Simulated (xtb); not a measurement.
**Polarizability calculation, with input and output: CH₇GaO**

The run: polarizability calculation of CH₇GaO, SMILES C[OH+][GaH3-]. Method and program: PTB (xtb 6.7.1 later snapshot).

The geometry comes from this level: PBE0-D4/def2-TZVP.

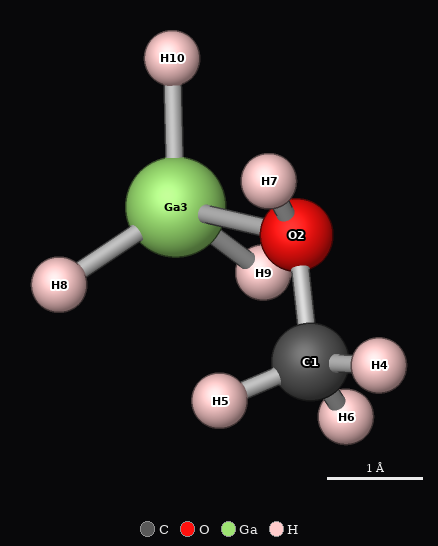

Fig. 1: The structure (ball-and-stick view, seen at an oblique angle; atoms are numbered from 1 in the order of the input). Sticks mark near contacts. Bond lengths as drawn: C–H 1.09 Å, C–O 1.43 Å, Ga–H 1.57 to 1.58 Å, Ga–O 2.15 Å and H–O 0.96 Å.

The input (mol.xyz):
```
10

C     -1.05500     0.64290    -0.67800
O      0.33910     0.33480    -0.65120
Ga     1.06790    -0.69430     1.08960
H     -1.29360     1.22540    -1.56960
H     -1.65840    -0.26690    -0.64150
H     -1.25410     1.24140     0.20890
H      0.58110    -0.16420    -1.43720
H     -0.03290    -1.83230     1.09580
H      0.90800     0.49410     2.10980
H      2.48110    -1.03210     0.47650
```

File xtb.inp:
```
$chrg 0
$spin 0
$end
```

Machine: 1 thread of Arm Neoverse V2, 24 GiB of memory available, shared host.

Launched with:
```bash
xtb mol.xyz --alpha -I xtb.inp --ptb > mol.out
```

Output:
```
* xtb version 6.7.1
   ID    Z sym.   atoms
    1    6 C      1
    2    8 O      2
    3   31 Ga     3
    4    1 H      4-10

           -------------------------------------------------
          |                Calculation Setup                |
           -------------------------------------------------

          program call               : xtb mol.xyz --alpha -I xtb.inp --ptb
          coordinate file            : mol.xyz
          omp threads                :                     1

           -------------------------------------------------
          |                      P T B                      |
           -------------------------------------------------

                              @@@ @

          ...................................................
          :                      SETUP                      :
          :.................................................:
          :  # atomic orbitals                  74          :
          :  # shells                           36          :
          :  # electrons                        20          :
          :  # open shells                       0          :
          :  max. iterations                     2          :
          :  Hamiltonian                       PTB          :
          :  PC potential                    false          :
          :  electronic temp.          300.0000000     K    :
          :  -> integral cutoff          0.2500000E+02      :
          :  verbosity level                     2          :
          ...................................................

          --- Calculation progress: ---
              1st iteration...
              2nd iteration...
          --- Two-step SCF done. ---

           -------------------------------------------------
          |                Property Printout                |
           -------------------------------------------------

    * Orbital Energies and Occupations

         #    Occupation            Energy/Eh            Energy/eV
      -------------------------------------------------------------
         1        2.0000           -1.2479519             -33.9585
         2        2.0000           -0.8520920             -23.1866
         3        2.0000           -0.6828111             -18.5802
         4        2.0000           -0.6493607             -17.6700
         5        2.0000           -0.5958918             -16.2150
         6        2.0000           -0.5543478             -15.0846
         7        2.0000           -0.4996334             -13.5957
         8        2.0000           -0.4575006             -12.4492
         9        2.0000           -0.3344501              -9.1008
        10        2.0000           -0.3298616              -8.9760 (HOMO)
        11                          0.0661244               1.7993 (LUMO)
        12                          0.2022320               5.5030
        13                          0.2175589               5.9201
        14                          0.2424061               6.5962
        15                          0.2672827               7.2731
        16                          0.2785625               7.5801
        17                          0.2998975               8.1606
        18                          0.3729472              10.1484
        19                          0.3823212              10.4035
        20                          0.4266491              11.6097
        21                          0.4374830              11.9045
       ...                                ...                  ...
        74                        118.9083496            3235.6609
      -------------------------------------------------------------
                  HL-Gap            0.3959860 Eh           10.7753 eV
             Fermi-level            0.0000000 Eh            0.0000 eV

    * Atomic partial charges (q)     Shell populations (p)
    ------------------------------------------------------------------------------------
      #  sym   q                     1          2          3          4          5
    ------------------------------------------------------------------------------------
      1  C    -0.05667               0.54306    0.26521    2.16495    0.77380    0.30965
      2  O     0.00545               1.03748    0.32624    3.43141    1.12682    0.07260
      3  Ga    0.00871               0.61376    0.28888    1.33213    0.47674    0.27977
      4  H     0.05959               0.67679    0.12960    0.13401
      5  H     0.05401               0.67420    0.13819    0.13360
      6  H     0.06187               0.67121    0.13482    0.13210
      7  H     0.06067               0.54663    0.09425    0.29845
      8  H    -0.06799               0.72890    0.29282    0.04628
      9  H    -0.06308               0.72506    0.29099    0.04703
     10  H    -0.06258               0.72467    0.29113    0.04678
    ------------------------------------------------------------------------------------
      total:   0.00000

Wiberg/Mayer (AO) data.
largest (>0.10) Wiberg bond orders for each atom

 ---------------------------------------------------------------------------
     #   Z sym  total        # sym  WBO       # sym  WBO       # sym  WBO
 ---------------------------------------------------------------------------
     1   6      3.910 --     4      0.992     6      0.985     5      0.980
                             2      0.930
     2   8      2.346 --     7      1.085     1      0.930     3      0.282
     3  31      3.159 --     9      0.947    10      0.946     8      0.937
                             2      0.282
     4   1      1.001 --     1      0.992
     5   1      1.005 --     1      0.980
     6   1      1.006 --     1      0.985
     7   1      1.127 --     2      1.085
     8   1      1.028 --     3      0.937
     9   1      1.030 --     3      0.947
    10   1      1.028 --     3      0.946
 ---------------------------------------------------------------------------

Topologies differ in total number of bonds
Writing topology from bond orders to xtbtopo.mol

 --------------------------------------
    Molecular dipole moment (a.u.)
    X        Y        Z
 --------------------------------------
   -0.8515   0.3201  -1.3707
 --------------------------------------
    Total dipole moment (a.u. / Debye):
    1.6451   4.1815

 --------------------------------------
    Molecular quadrupole tensor: (a.u.)
         X         Y         Z
    X   -2.0277
    Y   -0.1875   -1.6526
    Z   -2.9637    3.2389    3.6803

 --------------------------------------
    Numerical polarizability tensor: (a.u.)
         X         Y         Z
    X   45.7180   -1.4912   -0.0539
    Y   -1.4912   43.2710    0.9468
    Z   -0.0539    0.9468   43.0628
 --------------------------------------
    Total isotropic dipole polarizability (a.u. / Å³):
   44.0173   6.5227

------------------------------------------------------------------------
------------------------------------------------------------------------
 total:
 *  cpu-time:     0 d,  0 h,  0 min,  0.021 sec
 * ratio c/w:     1.000 speedup
 SCF:
 *  cpu-time:     0 d,  0 h,  0 min,  0.020 sec
 * ratio c/w:     1.000 speedup
```

Standard error:
```
normal termination of xtb
```

Results in brief:

| quantity | value |
| --- | --- |
| outcome | converged |
| electrons treated | 20 |
| HOMO | −8.98 eV |
| LUMO | 1.80 eV |
| dipole moment | 4.18 D |
| peak memory | 0.073 GiB |
